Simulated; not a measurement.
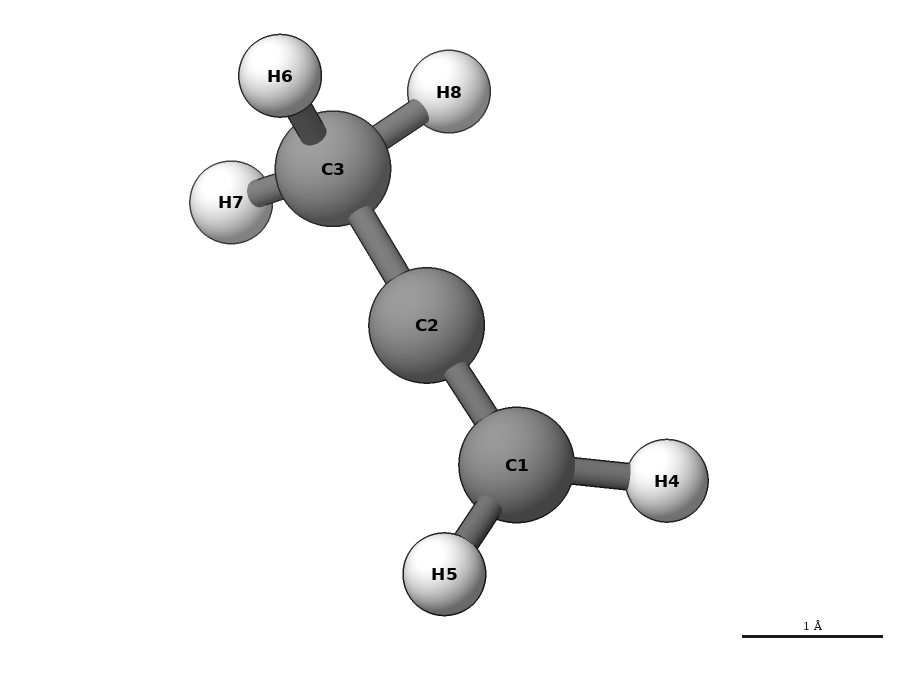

The view is orthographic, and the bar gives the scale. The species has charge +1 and is a spin singlet. The computed structure is the end point of a PBE0-D4/def2-TZVP optimisation. No frequency run is at hand to confirm it as a minimum.

Write Cartesian coordinates in Å in the frame of the picture: x to the right, y up, z towards the viewer, origin at the mean of the atomic positions.

```xyz
8
C3H5
C    0.70  -1.19   0.53
C    0.06  -0.20   0.10
C   -0.61   0.92  -0.40
H    1.78  -1.31   0.36
H    0.19  -1.97   1.10
H   -0.99   1.59   0.38
H   -1.34   0.68  -1.18
H    0.22   1.48  -0.90
```

Time and hardware: the PBE0-D4/def2-TZVP relaxation behind this (8 atoms in its input) took 17 s of wall time on 2 threads of Arm Neoverse V2. The host was shared, so the time is rough. The program was a development build.
